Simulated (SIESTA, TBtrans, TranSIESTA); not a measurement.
# Transport through 3 Mo atoms in a Cu chain (relaxed at zero bias, lead layers held), part 2 of 5

Wanted: T(E) and the current-voltage curve of 3 Mo atoms in a Cu chain (relaxed at zero bias, lead layers held). The current runs along the third cell vector; the first and last atoms are layers of the leads.

SIESTA 5.4.2, TranSIESTA 5.4.2 and TBtrans 5.4.2; PBEsol, numerical atomic orbitals (DZP), PseudoDojo norm-conserving files converted to PSML; Green functions with half-infinite leads (the session's first sound run).

So far. Step 2 (Relaxing the channel): The path lists 6 of the run's 7 geometries; the energy of the last one is missing from the table. From the first geometry to the last the energy changes by -0.383 eV. Step 3 (One principal layer of the lead): SIESTA lists orbital radii in bohr. The longest on the lead's atoms, 6.25 bohr, is 3.31 Å, so two such orbitals overlap up to 6.62 Å; the nearest atoms of layers two apart are 11.50 Å apart.

In doubt: a PseudoDojo file used here is known to give poor structures and forces, which bears on pressures, cells, forces and phonons.

### Step 4. Self-consistent junction, 0 V, case first run

This step: PBEsol, numerical atomic orbitals (DZP), PseudoDojo norm-conserving files converted to PSML; open system by non-equilibrium Green functions (TranSIESTA 5.4.2).

System of this step: 3 Mo atoms in a Cu chain as built, then relaxed. The cell holds 15 atoms: 12 Cu and 3 Mo. Cell: a = 9.000 Å, b = 9.000 Å, c = 34.303 Å, α = 90.0°, β = 90.0°, γ = 90.0°. Regions: left electrode layer, 4 atoms (4 Cu); scattering region, 7 atoms (4 Cu and 3 Mo); right electrode layer, 4 atoms (4 Cu). Vacuum lies along a and b. The structure's axis is c.

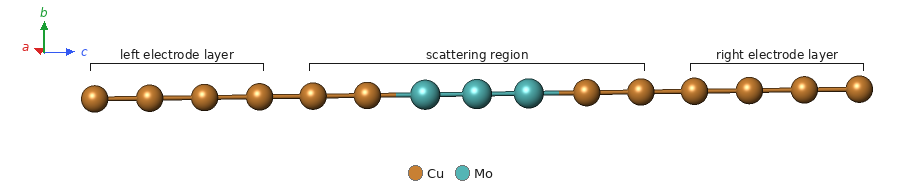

The cell of this step (copper orange, molybdenum teal).

Now the junction itself. A periodic cycle gives a start, then the density is found from Green functions with open boundaries, summed on a complex contour that starts below the deepest valence shell.

DEV.fdf

```
SystemLabel DEV
NumberOfAtoms 15
NumberOfSpecies 2
%block ChemicalSpeciesLabel
  1 29 Cu
  2 42 Mo
%endblock ChemicalSpeciesLabel
LatticeConstant 1.0 Ang
%block LatticeVectors
  9.000000 0.000000 0.000000
  0.000000 9.000000 0.000000
  0.000000 0.000000 34.303200
%endblock LatticeVectors
AtomicCoordinatesFormat Ang
%block AtomicCoordinatesAndAtomicSpecies
  4.500000 4.500000 1.150000 1
  4.500000 4.500000 3.450000 1
  4.500000 4.500000 5.750000 1
  4.500000 4.500000 8.050000 1
  4.500000 4.500000 10.290889 1
  4.500000 4.500000 12.561663 1
  4.500000 4.500000 14.984759 2
  4.500000 4.500000 17.151583 2
  4.500000 4.500000 19.318438 2
  4.500000 4.500000 21.741543 1
  4.500000 4.500000 24.012311 1
  4.500000 4.500000 26.253200 1
  4.500000 4.500000 28.553200 1
  4.500000 4.500000 30.853200 1
  4.500000 4.500000 33.153200 1
%endblock AtomicCoordinatesAndAtomicSpecies
XC.Functional GGA
XC.Authors PBEsol
PAO.BasisSize DZP
PAO.EnergyShift 0.01 Ry
PAO.SplitNorm 0.15
Mesh.Cutoff 300 Ry
ElectronicTemperature 300 K
Spin non-polarized
MaxSCFIterations 200
SCF.MustConverge true
SCF.DM.Tolerance 0.002
SCF.H.Tolerance 0.03 eV
TS.SCF.DM.Tolerance 0.0001
TS.SCF.H.Tolerance 2.205e-04 Ry
SCF.Mixer.Method Pulay
SCF.Mixer.Weight 0.1
SCF.Mixer.History 10
WriteMullikenPop 1
%block kgrid.MonkhorstPack
  1 0 0 0.0
  0 1 0 0.0
  0 0 5 0.0
%endblock kgrid.MonkhorstPack
%block TS.Elecs
  Left
  Right
%endblock TS.Elecs
%block TS.Elec.Left
  HS ELEC.TSHS
  DM-init bulk
  chemical-potential Left
  semi-inf-direction -A3
  electrode-position 1
  bulk true
  Eta 0.0001 eV
  Out-of-core true
  tbt.Out-of-core false
%endblock TS.Elec.Left
%block TS.Elec.Right
  HS ELEC.TSHS
  DM-init bulk
  chemical-potential Right
  semi-inf-direction +A3
  electrode-position end -1
  bulk true
  Eta 0.0001 eV
  Out-of-core true
  tbt.Out-of-core false
%endblock TS.Elec.Right
%block TS.ChemPots
  Left
  Right
%endblock TS.ChemPots
%block TS.ChemPot.Left
  mu V/2
  contour.eq
    begin
      C-Left
      T-Left
    end
%endblock TS.ChemPot.Left
%block TS.Contour.C-Left
  part circle
  from -130.0 eV + V/2 to -10 kT + V/2
  points 40
  method g-legendre
%endblock TS.Contour.C-Left
%block TS.Contour.T-Left
  part tail
  from prev to inf
  points 10
  method g-fermi
%endblock TS.Contour.T-Left
%block TS.ChemPot.Right
  mu -V/2
  contour.eq
    begin
      C-Right
      T-Right
    end
%endblock TS.ChemPot.Right
%block TS.Contour.C-Right
  part circle
  from -130.0 eV - V/2 to -10 kT - V/2
  points 40
  method g-legendre
%endblock TS.Contour.C-Right
%block TS.Contour.T-Right
  part tail
  from prev to inf
  points 10
  method g-fermi
%endblock TS.Contour.T-Right
TS.Elecs.Neglect.Principal true
TS.Contours.Eq.Pole 2.5 eV
%block TS.Contours.nEq
  neq
%endblock TS.Contours.nEq
%block TS.Contour.nEq.neq
  part line
  from -|V|/2 - 5 kT to |V|/2 + 5 kT
  delta 0.02 eV
  method mid-rule
%endblock TS.Contour.nEq.neq
SaveElectrostaticPotential true
DM.UseSaveDM true
SolutionMethod transiesta
TS.Voltage 0 eV
TS.SCF.dQ.Converge false
TS.Contours.nEq.Eta 0.005 eV
```

Started as:

```console
$ OMP_NUM_THREADS=1 mpirun -n 4 siesta DEV.fdf > main.scf0.out
```

The program printed:

```text
[set-up: chosen lines alone; mixer, timer, moment and ruler lines and repeats of a warning are left out throughout]
                           *  WELCOME TO SIESTA  *
reinit: Reading from file DEV.fdf
reinit: System Label: DEV
Semicore shell(s) with  8 electrons included in the valence for Cu
Semicore shell(s) with  8 electrons included in the valence for Mo
# WARNING: This information might be incomplete!
siesta: System type = chain
initatomlists: Number of atoms, orbitals, and projectors:     15   285   270
redata: Spin configuration                          = none
redata: Mesh Cutoff                                 =   300.0000 Ry
redata: Max. number of SCF Iter                     =      200
Total number of electrons:   270.000000
siesta: k-grid: Number of k-points = 3
ts: Voltage                                         =    0.0000 Volts
ts: Electronic temperature                          =  300.000000 K
ts: Solution method                                 =    BTD
ts:           >> Electrodes <<
ts: >> Left
ts:   Semi-infinite direction for electrode         = negative wrt. E3
ts:   Chemical shift                                =    0.000000 eV
ts:   Electronic temperature                        =  300.000000 K
ts:   Bulk H, S in electrode region                 =    T
ts: >> Right
ts:   Semi-infinite direction for electrode         = positive wrt. E3
ts:   Chemical shift                                =    0.000000 eV
ts:   Electronic temperature                        =  300.000000 K
ts:   Bulk H, S in electrode region                 =    T
ts:            >> Residual contour <<
ts:    Number of poles                              =   16
ts:          >> Equilibrium contour <<
 Left principal cell is perfect!
 Right principal cell is perfect!
Attempting to read DM, EDM from TSDE file... Failed...
Attempting to read DM from file... Failed...
transiesta: Initialization run using siesta
InitMesh: MESH = 96 x 96 x 360 = 3317760
InitMesh: Mesh cutoff (required, used) =   300.000   304.395 Ry
[...]
iscf     Eharris(eV)        E_KS(eV)     FreeEng(eV)     dDmax    Ef(eV) dHmax(eV)
   scf:    1   -58253.897643   -64476.518731   -64476.708755  3.562667  1.857830230.227431
   scf:    2   -36594.503387   -58902.196687   -58902.268476  4.896916  6.312384566.750527
   scf:    3   -68532.857805   -65421.531033   -65421.531134  5.505132  0.083244305.556153
   scf:    4   -68167.462252   -67187.996033   -67188.087873  0.878260 -1.011947109.624834
   scf:    5   -64446.424594   -66493.394856   -66493.446013  2.248253 -2.661176165.624238
   scf:    6   -66914.757574   -67385.052123   -67385.137515  1.685137 -3.740428 58.671257
   scf:    7   -66449.438789   -66995.754093   -66995.893727  1.039867 -3.719648113.152146
   scf:    8   -67149.456572   -67074.433174   -67074.578607  0.183348 -3.716231102.255302
   scf:    9   -65762.063917   -66485.776762   -66485.898733  1.016402 -3.755000155.754126
   scf:   10   -66581.832926   -66560.419411   -66560.449122  0.833144 -3.675805146.153458
   scf:   11   -66809.147495   -66722.462457   -66722.533032  0.943349 -3.535255137.155770
   scf:   12   -64575.090727   -65751.458057   -65751.552842  1.212601 -3.903162199.845652
[... 52 further cycles ...]
ts-scf:    6   -79247.589662   -79251.099924   -79251.099924  0.133306 -4.187177  2.379337
ts-q:         D        E1        C1        E2        C2         dQ
ts-q:   117.516    75.546     0.450    75.546     0.450 -0.370E-01
ts-scf:    7   -79251.637957   -79251.372073   -79251.372073  0.027443 -4.187177  1.267022
ts-q:   117.610    75.546     0.448    75.546     0.448  0.533E-01
ts-scf:    8   -79251.922753   -79251.661556   -79251.661556  0.026834 -4.187177  0.118061
ts-q:   117.583    75.546     0.449    75.546     0.449  0.266E-01
ts-scf:    9   -79251.481065   -79251.575312   -79251.575312  0.005234 -4.187177  0.215412
ts-q:   117.551    75.546     0.450    75.546     0.450 -0.181E-02
ts-scf:   10   -79251.596371   -79251.590735   -79251.590735  0.005107 -4.187177  0.405478
ts-q:   117.676    75.546     0.451    75.546     0.451  0.124E+00
ts-scf:   11   -79252.566294   -79252.106805   -79252.106805  0.024153 -4.187177  0.982149
ts-q:   117.573    75.546     0.451    75.546     0.451  0.197E-01
ts-scf:   12   -79251.236022   -79251.703721   -79251.703721  0.023121 -4.187177  0.261709
ts-q:   117.623    75.546     0.451    75.546     0.451  0.707E-01
ts-scf:   13   -79252.145325   -79251.927326   -79251.927326  0.010943 -4.187177  0.362671
ts-q:   117.593    75.546     0.451    75.546     0.451  0.400E-01
ts-scf:   14   -79251.670919   -79251.803603   -79251.803603  0.006812 -4.187177  0.005025
ts-q:   117.593    75.546     0.451    75.546     0.451  0.406E-01
ts-scf:   15   -79251.807030   -79251.805266   -79251.805266  0.000119 -4.187177  0.002292
ts-q:   117.594    75.546     0.451    75.546     0.451  0.409E-01
ts-scf:   16   -79251.801123   -79251.803171   -79251.803171  0.000203 -4.187177  0.005053
ts-q:   117.593    75.546     0.451    75.546     0.451  0.405E-01
ts-scf:   17   -79251.799849   -79251.801542   -79251.801542  0.000072 -4.187177  0.000756
SCF Convergence by DM+H criterion
max |DM_out - DM_in|         :     0.0000722446
max |H_out - H_in|      (eV) :     0.0007558968
     Q(TS) - Q(dev)          :     0.0405430545
SCF cycle converged after 17 iterations
[...]
siesta: E_KS(eV) =           -67524.9992
[...]
Max    1.728298    constrained
[...]
Max    1.728298    constrained
[...]
transiesta: Charge distribution, target =    270.00000
Total charge                  [Q]  :    270.04054
Device                        [D]  :    117.59337
Left                          [E1] :    75.54607
Left                 / device [C1] :     0.45055
Right                         [E2] :    75.54607
Right                / device [C2] :     0.45055
Other                         [O]  :      0.45393
Excess charge                [dQ]  :  4.05431E-02
[...]
siesta: Final energy (eV):
siesta:  Band Struct. =   -9798.156722
siesta:       Kinetic =   30398.565365
siesta:       Hartree =   57009.268833
siesta:         Edftu =       0.000000
siesta:       Eso     =       0.000000
siesta:    Ext. field =       0.000000
siesta:         Exch. =   -7902.472273
siesta:         Corr. =    -469.413163
siesta:     Bulk bias =       0.000000
siesta:   Exch.-corr. =   -8371.885436
siesta:  Ion-electron = -145525.824883
siesta:       Ion-ion =   -1035.123063
siesta:       Ekinion =       0.000000
siesta: D3 dispersion =       0.000000
siesta:         Total =  -67524.999183
ts:         E-dN  =       0.000000
ts:     Band Stru =   -4088.958767
ts:       Kinetic =   11352.128395
ts:      Ion-elec = -138206.190270
ts:         Total =  -79251.801542
siesta:         Fermi =      -4.187177
siesta: Atomic forces (eV/Ang):
siesta:      1   -0.000000   -0.000000   -0.002569
siesta:      2   -0.000000   -0.000000   -0.009831
siesta:      3   -0.000000   -0.000000    0.254595
siesta:      4   -0.000000   -0.000000    1.165164
siesta:      5   -0.000000   -0.000000   -1.728266
siesta:      6    0.000000    0.000000   -0.054843
siesta:      7   -0.000000   -0.000000   -0.007845
siesta:      8    0.000000    0.000000    0.000213
siesta:      9   -0.000000   -0.000000    0.007703
siesta:     10    0.000000   -0.000000    0.054700
siesta:     11   -0.000000   -0.000000    1.728298
siesta:     12   -0.000000   -0.000000   -1.165157
siesta:     13   -0.000000   -0.000000   -0.254600
siesta:     14   -0.000000   -0.000000    0.009831
siesta:     15   -0.000000   -0.000000    0.002569
siesta: ----------------------------------------
siesta:    Tot    0.000000    0.000000   -0.000038
[...]
WARNING: BASIS_ENTHALPY and BASIS_HARRIS_ENTHALPY files are deprecated. They will be removed in future releases.
[...]
Mulliken Atomic Populations:
Atom #   charge [q] valence [e]  Species
     1    -0.000000   19.000000  Cu
     2     0.000000   19.000000  Cu
     3    -0.003575   19.003575  Cu
     4     0.005265   18.994735  Cu
     5    -0.038090   19.038090  Cu
     6     0.182733   18.817267  Cu
     7    -0.033439   14.033439  Mo
     8    -0.266343   14.266343  Mo
     9    -0.033411   14.033411  Mo
    10     0.182725   18.817275  Cu
    11    -0.038098   19.038098  Cu
    12     0.005266   18.994734  Cu
    13    -0.003575   19.003575  Cu
    14    -0.000000   19.000000  Cu
    15     0.000000   19.000000  Cu
--------------------
 Total    -0.040543
[...]
dhscf: Vacuum level (max, mean) =    0.153811    0.023714 eV
[...]
Job completed
Job completed
```

Wall time 66 s (4 MPI ranks of Arm Neoverse V1, shared host); peak memory 1.1 GiB.

Numbers from this step:

```
orbitals                         : 285
excess charge of the open region : 0.0405 e
```

The open region is not held to a fixed charge; it ends 0.041 electron over neutrality, which can shift levels.

### Step 5. T(E) at 0 V, case first run

This step: PBEsol, numerical atomic orbitals (DZP), PseudoDojo norm-conserving files converted to PSML; open system by non-equilibrium Green functions (TBtrans 5.4.2).

T(E) comes from the Green function of the saved Hamiltonian with both leads attached, energy by energy.

TBT.fdf

```
TS.Voltage 0 eV
%block TBT.k
  1 0 0 0.0
  0 1 0 0.0
  0 0 1 0.0
%endblock TBT.k
%block TBT.Contour.line
  from -2.0125 eV to 2.0125 eV
  delta 0.025 eV
  method mid-rule
%endblock TBT.Contour.line
TBT.T.Bulk true
TBT.DOS.Gf true
TBT.T.Eig 3
TBT.Elecs.Eta 0.0001 eV
TBT.DOS.A true
TBT.Current.Orb true
%include DEV.fdf
```

Started as:

```console
$ OMP_NUM_THREADS=1 mpirun -n 4 tbtrans TBT.fdf > main.tbt0.out
```

The program printed:

```text
[set-up: chosen lines alone; mixer, timer, moment and ruler lines and repeats of a warning are left out throughout]
                           *  WELCOME TO TBtrans  *
reinit: Reading from file TBT.fdf
reinit: System Label: DEV
tbt: Number of transport k-points = 1
tbt: Electronic temperature (reference)             =  300.0000 K
tbt: No applied bias
tbt:           >> Electrodes <<
tbt: >> Left
tbt:   Chemical shift                               =    0.000000 eV
tbt:   Electronic temperature                       =  300.000000 K
tbt:   Electrode self-energy imaginary Eta          =  0.1000E-03 eV
tbt: >> Right
tbt:   Chemical shift                               =    0.000000 eV
tbt:   Electronic temperature                       =  300.000000 K
tbt:   Electrode self-energy imaginary Eta          =  0.1000E-03 eV
ts:              >> TBtrans contour <<
 Left principal cell is perfect!
 Right principal cell is perfect!
Region (7): [A]-device
  [ 5 -- 11 ]
  [ 1 -- 4 ]
  [ 5 -- 7 ]
  [ 12 -- 15 ]
  [ 9 -- 11 ]
Region (3): [TRI] device region
tbt: [memory] sum of electrode and sparse: 1.123 MB
tbt: Estimated file size of DEV.TBT.nc: 6.266 MB
[...]
Currents (ensure entire Fermi function window):
Left -> Right, V [V] / I [A]:  0.00000     V /  0.00000     A
Left -> Right, V [V] / P [W]:  0.00000     V /  0.00000     W
```

Wall time 2.7 s (4 MPI ranks); peak memory 0.19 GiB.

Numbers from this step:

```yaml
transmission_at_the_fermi_level: 0.9984
open_channels_of_the_lead: 0.9996
conductance: 1.428 G₀
thermopower: 57.96 μV/K
```

One spin. The transmission by energy, zero at the Fermi level:

```
energy (eV)  transmission
    -2.0000         0.775
    -1.7500         0.582
    -1.5000         0.766
    -1.4250          1.16
    -1.2500         0.199
    -1.0000         0.925
    -0.7500          1.28
    -0.5000          1.67
    -0.2500          2.87
    -0.1750          3.02
     0.0000         0.998
     0.2500         1.000
     0.5000         0.999
     0.7500         1.000
     0.8250         1.000
     1.0000         0.997
     1.2500         0.981
     1.5000         0.941
     1.7500         0.868
     2.0000         0.722
```

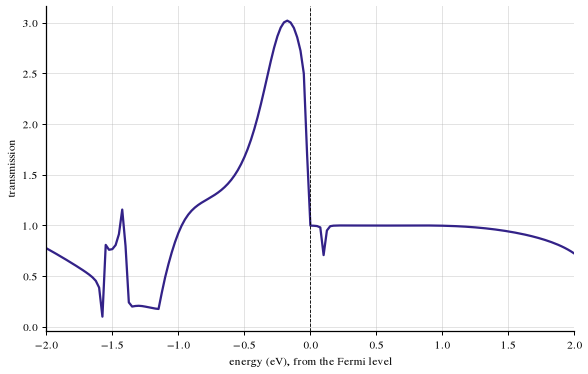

Transmission against energy.

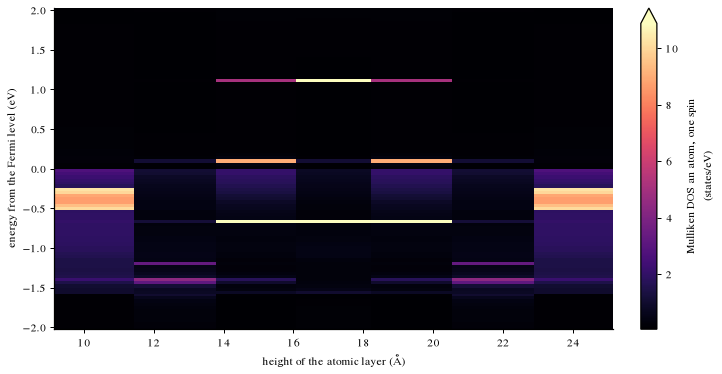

Mulliken DOS an atom, one spin over height of the atomic layer and energy from the Fermi level.

One spin. The open channels of the lead by energy, zero at the Fermi level:

```
energy (eV)  open channels of the lead
    -2.0000                      1.000
    -1.7500                      1.000
    -1.5000                       2.99
    -1.2500                       3.00
    -1.0000                       4.00
    -0.7500                       4.00
    -0.5000                       5.98
    -0.2500                       4.00
     0.0000                      1.000
     0.2500                      1.000
     0.5000                      1.000
     0.7500                      1.000
     1.0000                      1.000
     1.2500                      1.000
     1.5000                      1.000
     1.7500                      1.000
     2.0000                      1.000
```

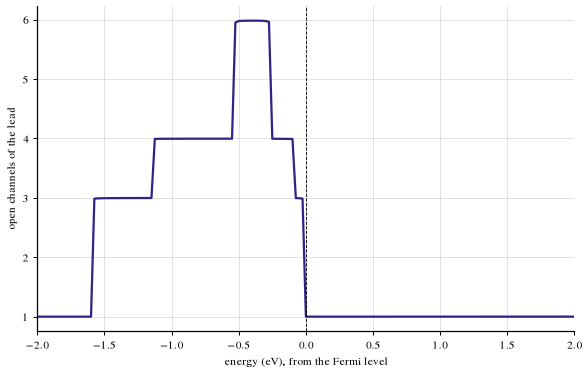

Open channels of the lead, plotted against energy.

The eigenchannel transmission by energy, zero at the Fermi level:

```
energy (eV)  channel 1  channel 2  channel 3
     -2.000      0.775     1.0e-9     1.0e-9
     -1.800      0.623     2.3e-9     2.3e-9
     -1.600      0.387     3.9e-7     3.9e-7
     -1.400      0.590      0.104      0.104
     -1.200     0.0885     0.0885    0.00880
     -1.000      0.711     0.0900     0.0900
     -0.800      0.984      0.120      0.120
     -0.600      1.000      0.217      0.217
     -0.400      1.000      0.525      0.525
     -0.200      0.996      0.991      0.991
      0.000      0.998     4.5e-7     4.5e-7
      0.200      0.999    2.0e-10    2.0e-10
      0.400      0.999    1.3e-11    1.3e-11
      0.600      0.999    2.5e-12    2.5e-12
      0.800      1.000    9.2e-13    9.2e-13
      1.000      0.997    5.2e-13    5.2e-13
      1.200      0.986    4.4e-13    4.4e-13
      1.400      0.960    5.4e-13    5.4e-13
      1.600      0.917    1.0e-12    1.0e-12
      1.800      0.847    3.7e-12    3.7e-12
      2.000      0.722    6.5e-11    6.5e-11
```

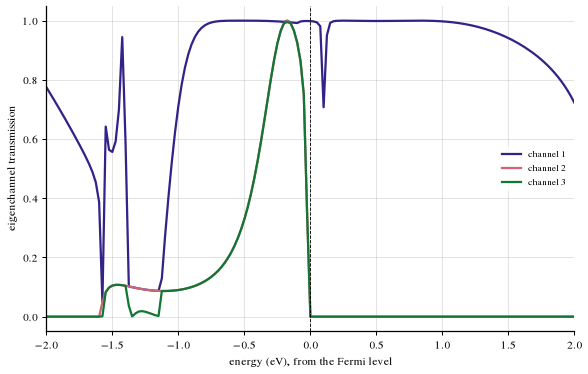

Eigenchannel transmission, plotted against energy.

The conductance is 1.43 G0. That is a thermal mean; T at the Fermi level itself gives 0.998 G0. By hand: With G0 = 2e²/h = 77.48 µS, G = 1.43 × 77.48 µS = 111 µS, a resistance of 9.04 kΩ.

(Continued in part 3 of 5.)

[Logs are printed without paths, hosts, clocks, repeated set-up lines and the standing remarks that a program may print on its own settings, such as how far it seeks lower states.]

[Hosts, paths, dates, database ids (printed as entryN), source tags and the programs' standing remarks are cut or masked in the printed files.]

[The hand estimate by Mott's formula is printed only where it lies within 25 % of the full integral.]
